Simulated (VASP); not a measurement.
# Workfunction calculation, with input and output: Rh (part 1 of 2)

Rh (slab, 4 atoms in the cell), computed with Kohn-Sham DFT of a periodic cell, r2SCAN with rVV10, VASP PAW PBE potentials, recommended, no spin polarisation (VASP 6.6.1).

The run did not end well. It belongs to a series of runs on one base structure; here: ladder = r2scan-rvv10.

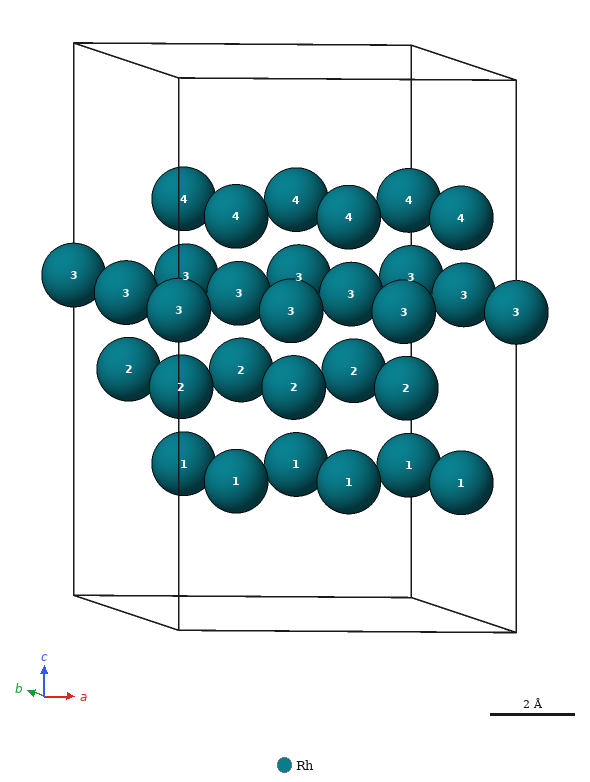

**Figure 1.** The structure (spheres-only view of the 3 × 2 repeat of the cell, with the vacuum cut short, seen slightly off an axis; atoms are numbered from 1 in the order of the input).

### INCAR
```
PREC = Accurate
ENCUT = 520
EDIFF = 1E-7
ISMEAR = 1
SIGMA = 0.1
LREAL = F
LASPH = T
NELM = 80
ALGO = Normal
ISIF = 2
LWAVE = F
LCHARG = T
LDIPOL = T
IDIPOL = 3
DIPOL = 0.5 0.5 0.500
METAGGA = R2SCAN
LMIXTAU = T
LUSE_VDW = T
IVDW_NL = 2
BPARAM = 11.95
CPARAM = 0.0093
LELF = T
LVHAR = T
LVACPOTAV = T
```

### KPOINTS
```
Automatic mesh
0
Gamma
  16 16 1
```

### POSCAR
```
Rh                                      
1.0
    2.6997849600      0.0000000000      0.0000000000
   -1.3498924800      2.3380823200      0.0000000000
    0.0000000000      0.0000000000     27.7193498400
  Rh            
     4
Direct
     0.6666669999999968    0.3333330000000032    0.3836925823034240
     0.3333340000000007    0.6666659999999993    0.4613274386781992
     0.0000000000000000    0.0000000000000000    0.5386725613218009
     0.6666669999999968    0.3333330000000032    0.6163074176965759
```

Machine: 1 thread of Intel Xeon (Granite Rapids), 64 GiB of memory available, shared host.

Launched with:
```bash
cat potpaw_PBE.64/Rh_pv/POTCAR > POTCAR
mpirun -np 1 vasp_std > vasp.out
```

### OSZICAR
```
N       E                     dE             d eps       ncg     rms          rms(c)
DAV:   1     0.512017588513E+03    0.51202E+03   -0.39075E+04  2840   0.158E+03
DAV:   2    -0.962877978886E+02   -0.60831E+03   -0.59497E+03  2416   0.462E+02
DAV:   3    -0.112800915491E+03   -0.16513E+02   -0.15529E+02  2464   0.811E+01
DAV:   4    -0.113258105252E+03   -0.45719E+00   -0.43047E+00  2616   0.111E+01
DAV:   5    -0.113273168207E+03   -0.15063E-01   -0.15031E-01  2612   0.172E+00    0.239E+01
DAV:   6    -0.104710110062E+03    0.85631E+01   -0.16055E+01  2220   0.329E+01    0.607E+00
DAV:   7    -0.106260449163E+03   -0.15503E+01   -0.10973E+01  2316   0.225E+01    0.126E+01
DAV:   8    -0.103800472114E+03    0.24600E+01   -0.90662E+00  2440   0.193E+01    0.209E+00
DAV:   9    -0.102657858865E+03    0.11426E+01   -0.33903E-01  2252   0.455E+00    0.136E+00
DAV:  10    -0.101233557264E+03    0.14243E+01   -0.33507E-02  2308   0.178E+00    0.768E-01
[... 60 further cycles ...]
DAV:  71    -0.932650059454E+02   -0.85517E-03   -0.67963E-03  2176   0.457E-01    0.184E-02
DAV:  72    -0.932613365282E+02    0.36694E-02   -0.28229E-03  2160   0.365E-01    0.175E-02
DAV:  73    -0.932622988727E+02   -0.96234E-03   -0.52686E-05  2352   0.497E-02    0.230E-02
DAV:  74    -0.932622108916E+02    0.87981E-04   -0.94062E-06  2180   0.195E-02    0.235E-02
DAV:  75    -0.932621722238E+02    0.38668E-04   -0.19525E-04  2160   0.977E-02    0.243E-02
DAV:  76    -0.932647805040E+02   -0.26083E-02   -0.16717E-03  2160   0.288E-01    0.122E-02
DAV:  77    -0.932652663435E+02   -0.48584E-03   -0.60384E-05  2404   0.439E-02    0.123E-02
DAV:  78    -0.932651970967E+02    0.69247E-04   -0.31030E-06  1988   0.125E-02    0.109E-02
DAV:  79    -0.932649294876E+02    0.26761E-03   -0.14649E-05  2160   0.286E-02    0.102E-02
DAV:  80    -0.932643550692E+02    0.57442E-03   -0.13029E-04  2160   0.860E-02
   1 F= -.93264355E+02 E0= -.93262669E+02  d E =-.505881E-02
```

### Parts of OUTCAR
```
PREC = Accurate
   ENCUT = 520
   EDIFF = 1E-7
   ISMEAR = 1
   LREAL = F
   LASPH = T
   NELM = 80
   ISIF = 2
   METAGGA = R2SCAN
   IVDW_NL = 2
   BPARAM = 11.95

 ion  position               nearest neighbor table
   1  0.667  0.333  0.384-   2 2.66   2 2.66   2 2.66
   2  0.333  0.667  0.461-   3 2.65   3 2.65   3 2.65   1 2.66   1 2.66   1 2.66
   3  0.000  0.000  0.539-   2 2.65   2 2.65   2 2.65   4 2.66   4 2.66   4 2.66
   4  0.667  0.333  0.616-   3 2.66   3 2.66   3 2.66

  LATTYP: Found a hexagonal cell.
 ALAT       =     2.6997849600
 C/A-ratio  =    10.2672435956

  Lattice vectors:

 A1 = (   2.6997849600,   0.0000000000,   0.0000000000)
 A2 = (  -1.3498924800,   2.3380823200,   0.0000000000)
 A3 = (   0.0000000000,   0.0000000000,  27.7193498400)

Analysis of symmetry for initial positions (statically):
=====================================================================
 Subroutine PRICEL returns:
 Original cell was already a primitive cell.

 Routine SETGRP: Setting up the symmetry group for a
 hexagonal supercell.

 Subroutine GETGRP returns: Found 12 space group operations
 (whereof  6 operations were pure point group operations)
 out of a pool of 24 trial point group operations.

The static configuration has the point symmetry C_3v.
 The point group associated with its full space group is D_3d.

Analysis of symmetry for dynamics (positions and initial velocities):
=====================================================================
 Subroutine PRICEL returns:
 Original cell was already a primitive cell.

 Routine SETGRP: Setting up the symmetry group for a
 hexagonal supercell.

 Subroutine GETGRP returns: Found 12 space group operations
 (whereof  6 operations were pure point group operations)
 out of a pool of 24 trial point group operations.

The dynamic configuration has the point symmetry C_3v.
 The point group associated with its full space group is D_3d.

 Subroutine INISYM returns: Found 12 space group operations
 (whereof  6 operations are pure point group operations),
 and found     1 'primitive' translations

----------------------------------------------------------------------------------------

                                     Primitive cell

  volume of cell :     174.9734

  direct lattice vectors                    reciprocal lattice vectors
     2.699784960  0.000000000  0.000000000     0.370399871  0.213850469  0.000000000
    -1.349892480  2.338082320  0.000000000     0.000000000  0.427700937  0.000000000
     0.000000000  0.000000000 27.719349840     0.000000000  0.000000000  0.036075882

  length of vectors
     2.699784960  2.699784925 27.719349840     0.427700932  0.427700937  0.036075882

  position of ions in fractional coordinates (direct lattice)
     0.666667000  0.333333000  0.383692582
     0.333334000  0.666666000  0.461327439
     0.000000000  0.000000000  0.538672561
     0.666667000  0.333333000  0.616307418

  ion indices of the primitive-cell ions
   primitive index   ion index
                 1           1
                 2           2
                 3           3
                 4           4

----------------------------------------------------------------------------------------

 KPOINTS: Automatic mesh

Automatic generation of k-mesh.
 Grid dimensions read from file:
 generate k-points for:   16   16    1

 Generating k-lattice:

  Cartesian coordinates                     Fractional coordinates (reciprocal lattice)
     0.023149992  0.013365654  0.000000000     0.062500000  0.000000000  0.000000000
     0.000000000  0.026731309  0.000000000     0.000000000  0.062500000  0.000000000
     0.000000000  0.000000000  0.036075882     0.000000000  0.000000000  1.000000000

  Length of vectors
     0.026731308  0.026731309  0.036075882

  Shift w.r.t. Gamma in fractional coordinates (k-lattice)
     0.000000000  0.000000000  0.000000000

 Subroutine IBZKPT returns following result:
 ===========================================

 Found     30 irreducible k-points:

 Following reciprocal coordinates:
            Coordinates               Weight
  0.000000  0.000000  0.000000      1.000000
  0.062500 -0.000000  0.000000      6.000000
  0.125000 -0.000000  0.000000      6.000000
  0.187500 -0.000000  0.000000      6.000000
  0.250000 -0.000000  0.000000      6.000000
  0.312500 -0.000000  0.000000      6.000000
  0.375000 -0.000000  0.000000      6.000000
  0.437500  0.000000  0.000000      6.000000
  0.500000 -0.000000  0.000000      3.000000
  0.062500  0.062500  0.000000      6.000000
  0.125000  0.062500  0.000000     12.000000
  0.187500  0.062500  0.000000     12.000000
  0.250000  0.062500  0.000000     12.000000
  0.312500  0.062500  0.000000     12.000000
  0.375000  0.062500  0.000000     12.000000
  0.437500  0.062500  0.000000     12.000000
  0.125000  0.125000  0.000000      6.000000
  0.187500  0.125000  0.000000     12.000000
  0.250000  0.125000  0.000000     12.000000
  0.312500  0.125000  0.000000     12.000000
  0.375000  0.125000  0.000000     12.000000
  0.437500  0.125000  0.000000      6.000000
  0.187500  0.187500  0.000000      6.000000
  0.250000  0.187500  0.000000     12.000000
 [... further k-points ...]
   k-points           NKPTS =     30   k-points in BZ     NKDIM =     30   number of bands    NBANDS=     36
   number of dos      NEDOS =    301   number of ions     NIONS =      4
   total plane-waves  NPLWV =  84000
   dimension x,y,z NGX =    20 NGY =   20 NGZ =  210
   dimension x,y,z NGXF=    40 NGYF=   40 NGZF=  420
   ions per type =               4
   NGX,Y,Z   is equivalent  to a cutoff of  12.32, 12.32, 12.59 a.u.
   NGXF,Y,Z  is equivalent  to a cutoff of  24.63, 24.63, 25.19 a.u.
 SYSTEM =  unknown system
   PREC   = accura    normal or accurate (medium, high low for compatibility)
   ISTART =      0    job   : 0-new  1-cont  2-samecut
   ICHARG =      2    charge: 1-file 2-atom 10-const
   ISPIN  =      1    spin polarized calculation?
   LNONCOLLINEAR =      F non collinear calculations
   LSORBIT =      F    spin-orbit coupling
   LASPH  =      T    aspherical Exc in radial PAW
   ENCUT  =  520.0 eV  38.22 Ry    6.18 a.u.   5.02  5.02 51.54*2*pi/ulx,y,z
   NELM   =     80;   NELMIN=  2; NELMDL= -5     # of ELM steps
   EDIFF  = 0.1E-06   stopping-criterion for ELM
   LREAL  =      F    real-space projection
   EDIFFG = 0.1E-05   stopping-criterion for IOM
   NSW    =      0    number of steps for IOM
   IBRION =     -1    ionic relax: 0-MD 1-quasi-New 2-CG
   NFREE  =      0    steps in history (QN), initial steepest desc. (CG)
   ISIF   =      2    stress and relaxation
   ISYM   =      2    0-nonsym 1-usesym 2-fastsym
   POTIM  = 0.5000    time-step for ionic-motion
   TEBEG  =    0.0;   TEEND  =   0.0 temperature during run
   PSTRESS=    0.0 pullay stress
   NELECT =      60.0000    total number of electrons
   NUPDOWN=      -1.0000    fix difference up-down
   EMIN   =  10.00;   EMAX   =-10.00  energy-range for DOS
   EFERMI =   0.00;   METHOD = LEGACY
   ISMEAR =     1;   SIGMA  =   0.10  broadening in eV -4-tet -1-fermi 0-gaus
   EFERMI_NEDOS =   21; number of points for ismear=-14 and -15
   IALGO  =     38    algorithm
   IMIX   =      4    mixing-type and parameters
     AMIX     =   0.40;   BMIX     =  1.00
     AMIX_MAG =   1.60;   BMIX_MAG =  1.00
  volume/ion in A,a.u.               =      43.74       295.19
  Fermi-wavevector in a.u.,A,eV,Ry     =   1.145868  2.165376 17.864632  1.313013
  Thomas-Fermi vector in A             =   2.282555
   LORBIT       =      0    0 simple, 1 ext, 2 COOP (PROOUT), +10 PAW based schemes
   METAGGA = R2SCAN    functional components
   LHFCALC =     F    Hartree Fock is set to
   AEXX    =    0.0000 exact exchange contribution
   IVDW_NL    =     2    kernel type
   BPARAM     =11.9500
   IVDW    =     0    specifies the selected vdW correction
   LEPSILON=     F    determine dielectric tensor
   LRPA    =     F    only Hartree local field effects (RPA)
 non-spin polarized calculation
 Methfessel and Paxton  Order N= 1 SIGMA  =   0.10
  energy-cutoff  :      520.00
  volume of cell :      174.97
 maximum number of plane-waves:      4767
 NGX is ok and might be reduce to    20
   NGX =  9   NGY =  9   NGZ =103

 number of electron      59.9999994 magnetization

 dipolmoment           0.000000      0.000000     -0.000000 electrons x Angstroem

 Free energy of the ion-electron system (eV)
  ---------------------------------------------------
  ext. energy  EPLUGINS =         0.00000000
  ---------------------------------------------------
  free energy    TOTEN  =       -93.26435507 eV

  energy without entropy =      -93.25929626  energy(sigma->0) =      -93.26266880

 E-fermi :   0.0058     XC(G=0):  -5.4725     alpha+bet : -5.9045
```

Time and hardware: the VASP run behind this lasted 32 min of wall time on one MPI rank of Intel Xeon 6975P-C (Granite Rapids). The machine was shared with other jobs.
